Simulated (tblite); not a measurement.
# Geometry relaxation, with input and output: C₇H₁₃Cl₃ (part 1 of 2)

C₇H₁₃Cl₃, computed with GFN2-xTB geometry optimisation, gas phase (tblite 0.8.0).

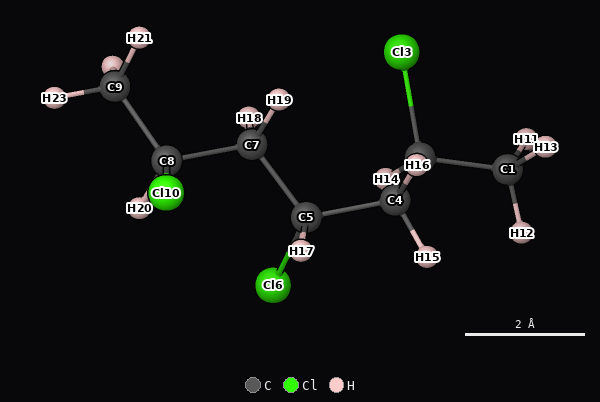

The structure as given in the input (ball-and-stick view, seen at a tilt; atoms are numbered from 1 in the order of the input). Bond lengths as drawn: C–C 1.51 to 1.54 Å, C–Cl 1.78 to 1.81 Å and C–H 1.09 to 1.11 Å.

Input
```
{"job": {"xc": "GFN2-xTB", "basis": "xTB", "kind": "relax"}, "charge": 0, "multiplicity": 1}
C     -3.601300     0.132400     0.575800
C     -2.146900    -0.254400     0.423800
Cl    -1.546000    -0.795400     2.043500
C     -1.311000     0.926900    -0.108200
C      0.048000     0.589900    -0.740500
Cl    -0.207700    -0.412100    -2.219200
C      1.067500    -0.074600     0.181900
C      2.506100    -0.139100    -0.362700
C      3.409300    -0.952900     0.560900
Cl     3.181900     1.499500    -0.543700
H     -4.209400    -0.700600     0.960500
H     -4.033800     0.414400    -0.393000
H     -3.738900     0.986800     1.266600
H     -2.072800    -1.126800    -0.232200
H     -1.908300     1.456900    -0.855800
H     -1.153200     1.651800     0.716500
H      0.456400     1.542600    -1.112100
H      0.739100    -1.108000     0.401300
H      1.082600     0.462400     1.149000
H      2.521500    -0.602100    -1.353400
H      3.446900    -0.502000     1.565900
H      3.034700    -1.973400     0.662800
H      4.430900    -0.995300     0.177600
```

The first line tells a small driver script what to run in tblite; the rest is the geometry in Å.

Hardware: 1 CPU thread, shared host.

Run as:
```bash
OMP_NUM_THREADS=1 python <driver script> task.json out
```

What the program printed
```
step      E/eV     max force
  0    -960.39093    0.901
  1    -960.42814    0.386
  2    -960.43991    0.207
  3    -960.44643    0.166
  4    -960.45146    0.169
  5    -960.45545    0.151
  6    -960.45898    0.130
  7    -960.46215    0.122
  8    -960.46535    0.157
  9    -960.46830    0.136
 10    -960.47077    0.128
 11    -960.47292    0.097
 12    -960.47489    0.104
 13    -960.47653    0.079
 14    -960.47759    0.062
 15    -960.47819    0.049
 16    -960.47856    0.055
 17    -960.47880    0.036
 18    -960.47880    0.036
 19    -960.47889    0.027
 20    -960.47904    0.024
 21    -960.47911    0.030
 22    -960.47929    0.031
 23    -960.47942    0.032
 24    -960.47952    0.023
 25    -960.47959    0.022
 26    -960.47965    0.017
 27    -960.47968    0.014
 28    -960.47971    0.011
 29    -960.47975    0.016
 30    -960.47979    0.016
 31    -960.47984    0.015
 32    -960.47987    0.013
 33    -960.47991    0.013
 34    -960.47994    0.015
 35    -960.47998    0.013
 36    -960.48001    0.013
 37    -960.48004    0.012
 38    -960.48006    0.012
 39    -960.48008    0.010
 40    -960.48010    0.015
 41    -960.48013    0.015
 42    -960.48015    0.011
 43    -960.48018    0.013
 44    -960.48022    0.014
 45    -960.48026    0.016
 46    -960.48031    0.017
 47    -960.48037    0.017
 48    -960.48042    0.015
 49    -960.48045    0.013
 50    -960.48048    0.014
 51    -960.48052    0.016
 52    -960.48057    0.019
 53    -960.48063    0.019
 54    -960.48067    0.016
 55    -960.48072    0.017
 56    -960.48075    0.012
 57    -960.48078    0.010
 58    -960.48080    0.010
 59    -960.48083    0.013
 60    -960.48085    0.011
 61    -960.48087    0.010
 62    -960.48089    0.010
 63    -960.48090    0.008
 64    -960.48091    0.007
 65    -960.48092    0.007
 66    -960.48093    0.007
 67    -960.48095    0.009
 68    -960.48096    0.011
 69    -960.48099    0.012
 70    -960.48101    0.012
 71    -960.48104    0.011
 72    -960.48108    0.011
 73    -960.48111    0.011
 74    -960.48113    0.015
 75    -960.48115    0.014
 76    -960.48117    0.011
 77    -960.48118    0.010
 78    -960.48121    0.010
 79    -960.48123    0.011
 80    -960.48125    0.010
 81    -960.48126    0.007
 82    -960.48127    0.007
 83    -960.48128    0.006
 84    -960.48129    0.005
 85    -960.48129    0.005
 86    -960.48130    0.004
 87    -960.48130    0.004
```

Trajectory as extended XYZ (Å, eV, eV/Å), 12 frames, from step=0 to step=87
```
23
Properties=species:S:1:pos:R:3:forces:R:3 step=0 energy=-960.39093
C    -3.6013    0.1324    0.5758   -0.8200   0.2830   0.2440
C    -2.1469   -0.2544    0.4238    0.1580   0.2000  -0.0760
Cl   -1.5460   -0.7954    2.0435    0.0040   0.1110  -0.2780
C    -1.3110    0.9269   -0.1082    0.0220  -0.0280   0.5030
C     0.0480    0.5899   -0.7405    0.0680   0.4200   0.0110
Cl   -0.2077   -0.4121   -2.2192    0.0170   0.0210   0.2470
C     1.0675   -0.0746    0.1819   -0.0400  -0.2900   0.4100
C     2.5061   -0.1391   -0.3627   -0.2980  -0.5390   0.1870
C     3.4093   -0.9529    0.5609    0.0710   0.1910   0.4370
Cl    3.1819    1.4995   -0.5437   -0.0460   0.1250  -0.0170
H    -4.2094   -0.7006    0.9605    0.3490   0.2280  -0.0770
H    -4.0338    0.4144   -0.3930    0.2300  -0.0600   0.1930
H    -3.7389    0.9868    1.2666    0.2150  -0.4390  -0.3460
H    -2.0728   -1.1268   -0.2322    0.1610   0.0840   0.0150
H    -1.9083    1.4569   -0.8558    0.0110  -0.1790  -0.0390
H    -1.1532    1.6518    0.7165    0.0550  -0.3950  -0.3020
H     0.4564    1.5426   -1.1121    0.0620  -0.2040   0.0210
H     0.7391   -1.1080    0.4013    0.1550   0.3750  -0.1410
H     1.0826    0.4624    1.1490   -0.0450  -0.1050  -0.4230
H     2.5215   -0.6021   -1.3534   -0.1000   0.1480  -0.0760
H     3.4469   -0.5020    1.5659   -0.0520  -0.1390  -0.3900
H     3.0347   -1.9734    0.6628    0.0060   0.1550  -0.0870
H     4.4309   -0.9953    0.1776   -0.1830   0.0350  -0.0160
23
Properties=species:S:1:pos:R:3:forces:R:3 step=7 energy=-960.46215
C    -3.6098    0.1374    0.5713    0.0130   0.0150   0.0130
C    -2.1442   -0.2429    0.4147    0.0610  -0.0070  -0.0140
Cl   -1.5371   -0.7796    2.0147    0.0420  -0.0370   0.0730
C    -1.3034    0.9251   -0.0968    0.0150   0.0540   0.0080
C     0.0557    0.6014   -0.7255    0.0090   0.0020   0.0030
Cl   -0.2077   -0.4181   -2.1748   -0.0150  -0.0910  -0.0800
C     1.0589   -0.0836    0.1946   -0.0250  -0.0170   0.0720
C     2.4822   -0.1595   -0.3557   -0.0650  -0.0790   0.0400
C     3.3981   -0.9495    0.5675   -0.0020   0.0060  -0.0090
Cl    3.1480    1.4940   -0.5402   -0.0170   0.1120  -0.0010
H    -4.1810   -0.7020    0.9673    0.0560   0.0570  -0.0520
H    -4.0231    0.4174   -0.3977    0.0170  -0.0380   0.0700
H    -3.7171    0.9775    1.2574    0.0280  -0.0400  -0.0620
H    -2.0451   -1.1065   -0.2435    0.0200  -0.0440  -0.0770
H    -1.9022    1.4251   -0.8610    0.0240   0.0880  -0.0050
H    -1.1350    1.6269    0.7228   -0.0220   0.0440  -0.0180
H     0.4843    1.5348   -1.1052    0.0130  -0.0200   0.0280
H     0.7300   -1.1054    0.3953   -0.0230   0.0400   0.0470
H     1.0773    0.4695    1.1357   -0.0040  -0.0480   0.0460
H     2.4899   -0.5871   -1.3611   -0.0530  -0.0290  -0.0030
H     3.4346   -0.4959    1.5579   -0.0420  -0.0250  -0.0820
H     3.0326   -1.9710    0.6607    0.0020   0.0420   0.0040
H     4.4094   -0.9809    0.1669   -0.0330   0.0160  -0.0020
23
Properties=species:S:1:pos:R:3:forces:R:3 step=15 energy=-960.47819
C    -3.5827    0.1327    0.5648   -0.0250   0.0030   0.0000
C    -2.1193   -0.2411    0.4031   -0.0040   0.0150  -0.0140
Cl   -1.5141   -0.7870    2.0047    0.0160  -0.0150   0.0090
C    -1.2934    0.9388   -0.0993   -0.0030   0.0470   0.0060
C     0.0586    0.5964   -0.7177    0.0070   0.0100   0.0080
Cl   -0.2075   -0.4447   -2.1575   -0.0040  -0.0090  -0.0210
C     1.0404   -0.0917    0.2183   -0.0050  -0.0130   0.0290
C     2.4516   -0.1641   -0.3514   -0.0090  -0.0360   0.0180
C     3.3830   -0.9453    0.5560    0.0070  -0.0020   0.0170
Cl    3.0977    1.5033   -0.5365    0.0040   0.0150  -0.0130
H    -4.1482   -0.7055    0.9641    0.0010   0.0010   0.0140
H    -4.0068    0.4063   -0.3988    0.0170  -0.0130  -0.0160
H    -3.6834    0.9770    1.2436   -0.0090  -0.0120   0.0020
H    -2.0113   -1.0961   -0.2674    0.0050  -0.0170  -0.0080
H    -1.8839    1.4527   -0.8605   -0.0290   0.0060  -0.0260
H    -1.1307    1.6408    0.7201    0.0260   0.0240   0.0340
H     0.5104    1.5159   -1.1008   -0.0080   0.0040  -0.0230
H     0.7016   -1.1071    0.4270    0.0070  -0.0220  -0.0050
H     1.0666    0.4554    1.1624   -0.0200   0.0240   0.0090
H     2.4374   -0.5884   -1.3580    0.0030  -0.0070  -0.0080
H     3.4098   -0.4890    1.5430    0.0290  -0.0110   0.0070
H     3.0277   -1.9688    0.6560    0.0040   0.0050  -0.0230
H     4.3915   -0.9636    0.1503   -0.0090   0.0050   0.0050
23
Properties=species:S:1:pos:R:3:forces:R:3 step=23 energy=-960.47942
C    -3.5819    0.1311    0.5640   -0.0200   0.0010   0.0050
C    -2.1172   -0.2378    0.4031   -0.0110   0.0050  -0.0040
Cl   -1.5095   -0.7890    2.0026    0.0030  -0.0010   0.0010
C    -1.2938    0.9454   -0.0981    0.0080  -0.0010  -0.0030
C     0.0569    0.5977   -0.7181    0.0130  -0.0050  -0.0030
Cl   -0.2105   -0.4459   -2.1579   -0.0070   0.0050   0.0080
C     1.0369   -0.0914    0.2211    0.0110  -0.0040   0.0020
C     2.4490   -0.1654   -0.3469    0.0120   0.0040  -0.0030
C     3.3841   -0.9461    0.5576    0.0050   0.0010   0.0050
Cl    3.0949    1.5028   -0.5405   -0.0010  -0.0050   0.0010
H    -4.1466   -0.7055    0.9660    0.0020  -0.0320   0.0050
H    -4.0039    0.4001   -0.4015    0.0020  -0.0050  -0.0190
H    -3.6889    0.9747    1.2416    0.0060   0.0200   0.0040
H    -2.0082   -1.0916   -0.2700    0.0090   0.0030   0.0030
H    -1.8873    1.4563   -0.8603   -0.0010   0.0140   0.0090
H    -1.1254    1.6460    0.7227   -0.0020   0.0050  -0.0070
H     0.5107    1.5145   -1.1055   -0.0040   0.0000  -0.0070
H     0.7017   -1.1087    0.4273   -0.0130   0.0020   0.0050
H     1.0591    0.4584    1.1641   -0.0070   0.0000   0.0030
H     2.4354   -0.5918   -1.3530   -0.0060  -0.0050   0.0010
H     3.4182   -0.4954    1.5465   -0.0040  -0.0020   0.0100
H     3.0304   -1.9705    0.6514    0.0050  -0.0030  -0.0050
H     4.3913   -0.9611    0.1492    0.0000   0.0000  -0.0130
23
Properties=species:S:1:pos:R:3:forces:R:3 step=31 energy=-960.47984
C    -3.5832    0.1288    0.5631   -0.0050   0.0010  -0.0030
C    -2.1170   -0.2341    0.4034    0.0050   0.0010  -0.0060
Cl   -1.5086   -0.7878    2.0016    0.0010   0.0050   0.0120
C    -1.2934    0.9496   -0.0969    0.0080   0.0060  -0.0010
C     0.0564    0.5989   -0.7183    0.0070  -0.0020  -0.0030
Cl   -0.2158   -0.4465   -2.1558   -0.0010   0.0000   0.0070
C     1.0357   -0.0904    0.2224    0.0030  -0.0010   0.0020
C     2.4486   -0.1668   -0.3440    0.0000   0.0050  -0.0070
C     3.3867   -0.9471    0.5580   -0.0080  -0.0020  -0.0030
Cl    3.0956    1.5007   -0.5418   -0.0040  -0.0060   0.0020
H    -4.1418   -0.7117    0.9666   -0.0020  -0.0040   0.0070
H    -4.0046    0.3918   -0.4043   -0.0050  -0.0030  -0.0140
H    -3.6937    0.9755    1.2367   -0.0030   0.0030   0.0060
H    -2.0051   -1.0870   -0.2698    0.0070  -0.0030  -0.0070
H    -1.8866    1.4644   -0.8566   -0.0040  -0.0010  -0.0020
H    -1.1228    1.6503    0.7230    0.0010  -0.0010   0.0100
H     0.5102    1.5138   -1.1100    0.0020   0.0010   0.0040
H     0.6972   -1.1066    0.4293    0.0000  -0.0020   0.0010
H     1.0552    0.4595    1.1654    0.0050   0.0050   0.0010
H     2.4333   -0.5958   -1.3490   -0.0040   0.0020  -0.0050
H     3.4208   -0.5010    1.5493    0.0020   0.0020  -0.0050
H     3.0358   -1.9727    0.6479    0.0000  -0.0090   0.0000
H     4.3924   -0.9589    0.1452   -0.0050   0.0060   0.0060
```

Timing: the GFN2-xTB geometry optimisation behind this (23 atoms in its input) needed 0.79 s of wall time on one thread of Arm Neoverse V2. The machine was shared with other jobs, which can slow a run.
